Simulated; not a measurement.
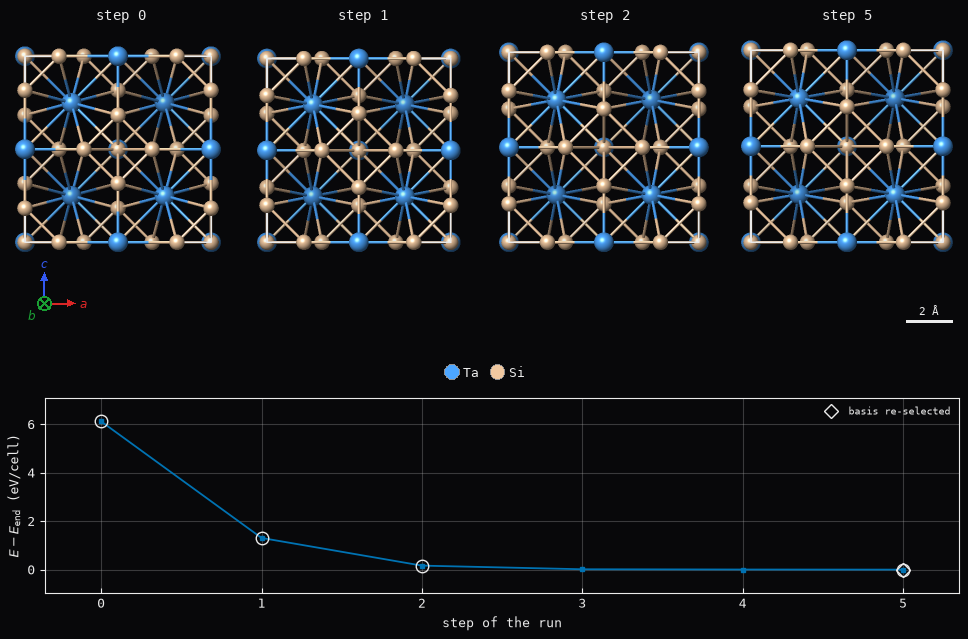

Frames of a relaxation of solid TaSi3 (a generated structure, set up in F-43m) (coarse preliminary run), marked on the history of the run. A ball-and-stick model of the conventional cell (4 times the calculation's cell), seen along the b axis. Lengths and directions refer to the drawn axes.

All numbers below come from DFT PBE, scalar-relativistic, plane waves, PAW. Set-up: plane-wave cutoff 420 eV; k-point mesh 4 × 4 × 4; occupations gaussian; smearing width 0.1 eV; no spin polarisation; cell and atoms relaxed; force threshold 0.04 eV/Å; at most 70 steps.

Question: Describe the path.

Answer: After 4 accepted moves (5 points after the start) the energy has fallen by 6.116 eV per cell of the calculation. The largest force component goes from 11 to 0.0092 eV/Å. Pressure: 30.55 GPa at the start and −0.06 GPa at the end. At 1 point the geometry stayed and the basis and grid were re-selected for the new cell (energy shift of 4.5 meV per cell of the calculation at most each time). The largest moves relative to the cell, 0.19 Å, are those of Si atoms. Ta stays in place. Cell: a = b = c 8.102 → 8.360 Å (+3.2 %). Volume +9.9 %. Among the contacts that change: Si–Si 2.966 → 3.444 Å, Si–Si 2.097 → 2.436 Å, Si–Ta 2.568 → 2.458 Å, Si–Ta 2.915 → 2.979 Å. The space group stays F-43m (No. 216). Energy changes below include the shifts from bases selected anew. From step 0 to 1: Si atoms move most (0.14 Å), volume −3.7 %, energy −4.808 eV per cell of the calculation. From step 1 to 2: volume +10.4 %, energy −1.143 eV per cell of the calculation. From step 2 to 5: Si atoms move most (0.03 Å), volume +3.4 %, energy −0.165 eV per cell of the calculation.

The PBE cell relaxation behind this (8 atoms in its input) took 12 s on one thread of Intel Xeon 6975P-C (Granite Rapids), with a peak memory of 0.4 GiB. Launch command: `dft run input.yaml --threads 1 --pin off --max-ram 2560MiB --backend cpu --events-out ev --progress --plain --runs-dir out`. The host was shared, so the time is rough. The program was a development build.
